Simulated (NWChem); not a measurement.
**Run report: C$_{2}$H$_{9}$FSi$_{2}$, energy and gradient calculation**

- system: C$_{2}$H$_{9}$FSi$_{2}$
- method: wB97X/STO-3G, RKS (NWChem 7.3.0)

The geometry comes from this level: PBE0-D4/def2-TZVP.

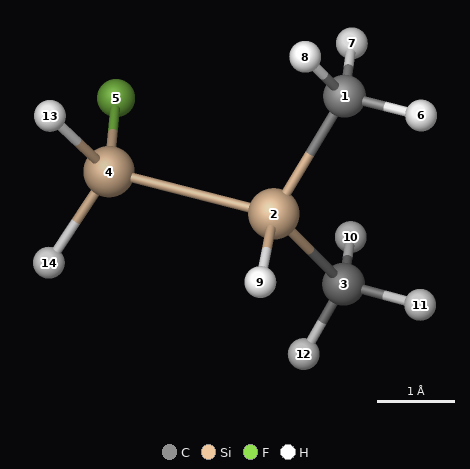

Figure 1. The structure as given in the input (ball-and-stick view, seen at a tilt; atoms are numbered from 1 in the order of the input). Bond lengths as drawn: C–H 1.09 Å, C–Si 1.88 Å, F–Si 1.61 Å, H–Si 1.49 Å and Si–Si 2.35 Å.

**Key numbers**

| quantity | value |
| --- | --- |
| outcome | converged |
| total energy | −751.369936 hartree |
| largest force | 2.115 eV/Å |
| hardware | 1 thread of AMD EPYC (Zen 5), 16 GiB of memory available, shared host |
| wall time | 26 s |
| peak memory | 0.16 GiB |

**Input file**
```python
from ase import Atoms
from ase.calculators.nwchem import NWChem

mol = Atoms(['C', 'Si', 'C', 'Si', 'F', 'H', 'H', 'H', 'H', 'H', 'H', 'H', 'H', 'H'], positions=[
    [-0.517400, -0.361900, 1.763700],
    [0.011600, -0.570800, -0.023900],
    [1.841400, -0.216700, -0.238200],
    [-1.255400, 0.828900, -1.416400],
    [-0.994500, 2.368400, -1.009900],
    [0.062200, -1.020300, 2.416000],
    [-0.360900, 0.667300, 2.095700],
    [-1.574900, -0.601900, 1.893400],
    [-0.281100, -1.967200, -0.469800],
    [2.069400, 0.817100, 0.032200],
    [2.437800, -0.873500, 0.400400],
    [2.155800, -0.373000, -1.272300],
    [-2.719400, 0.586000, -1.289300],
    [-0.887800, 0.688300, -2.852900],
])

calc = NWChem(
    label='nw',
    theory='dft',
    memory='2200 mb',
    basis='STO-3G',
    basispar='spherical bse',
    dft={'xc': 'wb97x', 'mult': '1', 'grid': 'xfine', 'convergence': 'energy 1e-08', 'iterations': '100', 'mulliken': None, 'print': 'low'},
)
mol.calc = calc

forces = mol.get_forces()
print("Total energy (eV):", round(mol.get_potential_energy(), 6))
print("forces (eV/A):")
for s, f in zip(mol.symbols, forces):
    print(f"{s:2s} {f[0]:10.5f} {f[1]:10.5f} {f[2]:10.5f}")
```

**File nw.nwi**
```
title "nw"

permanent_dir nw

scratch_dir nw

start nw

geometry units angstrom nocenter noautosym noautoz
  C  -5.1739999999999997e-01 -3.6190000000000000e-01 1.7637000000000000e+00
  Si 1.1599999999999999e-02 -5.7079999999999997e-01 -2.3900000000000001e-02
  C  1.8413999999999999e+00 -2.1670000000000000e-01 -2.3820000000000000e-01
  Si -1.2554000000000001e+00 8.2889999999999997e-01 -1.4164000000000001e+00
  F  -9.9450000000000005e-01 2.3683999999999998e+00 -1.0099000000000000e+00
  H  6.2199999999999998e-02 -1.0203000000000000e+00 2.4159999999999999e+00
  H  -3.6090000000000000e-01 6.6730000000000000e-01 2.0956999999999999e+00
  H  -1.5749000000000000e+00 -6.0189999999999999e-01 1.8934000000000000e+00
  H  -2.8110000000000002e-01 -1.9672000000000001e+00 -4.6980000000000000e-01
  H  2.0693999999999999e+00 8.1710000000000005e-01 3.2199999999999999e-02
  H  2.4378000000000002e+00 -8.7350000000000005e-01 4.0039999999999998e-01
  H  2.1558000000000002e+00 -3.7300000000000000e-01 -1.2723000000000000e+00
  H  -2.7193999999999998e+00 5.8599999999999997e-01 -1.2892999999999999e+00
  H  -8.8780000000000003e-01 6.8830000000000002e-01 -2.8529000000000000e+00
end

memory 2200 mb

basis spherical bse noprint
   * library STO-3G
end

dft
  xc wb97x
  mult 1
  grid xfine
  convergence energy 1e-08
  iterations 100
  mulliken
  print low
end

task dft gradient
```

Launched with:
```bash
export ASE_NWCHEM_COMMAND="nwchem PREFIX.nwi > PREFIX.nwo"
python run.py
```

**Output**
```
Total energy (eV): -20445.817383
forces (eV/A):
C     0.23454   -0.08428   -0.27336
Si   -1.25439   -0.29732   -1.50420
C    -0.30432   -0.12058    0.18317
Si   -0.08536   -2.10049   -0.23515
F     0.20831    1.53083    0.34386
H    -0.01502    0.00242    0.10243
H    -0.00483    0.03857    0.08330
H    -0.06870   -0.01615    0.03003
H     0.36695    1.06248    0.50892
H     0.08099    0.04613    0.01147
H     0.10351    0.00946    0.00283
H     0.04129   -0.00926   -0.06546
H     0.96884    0.00365   -0.12372
H    -0.27177   -0.06541    0.93583
```

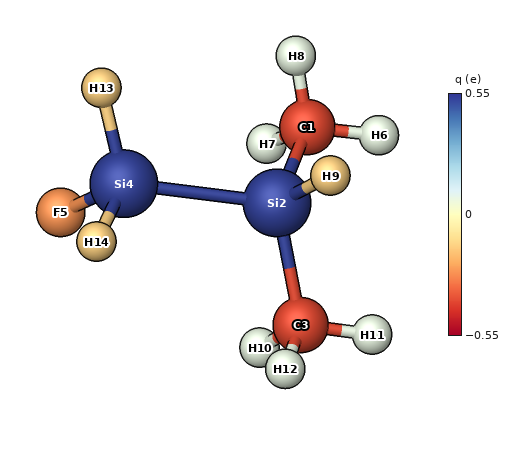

Figure 2. Mulliken charges, as the colour of each atom (ball-and-stick view, seen at a tilt; atoms are numbered from 1 in the order of the input). By element: C −0.39, Si +0.52, F −0.26 and H −0.14 to +0.07 e.
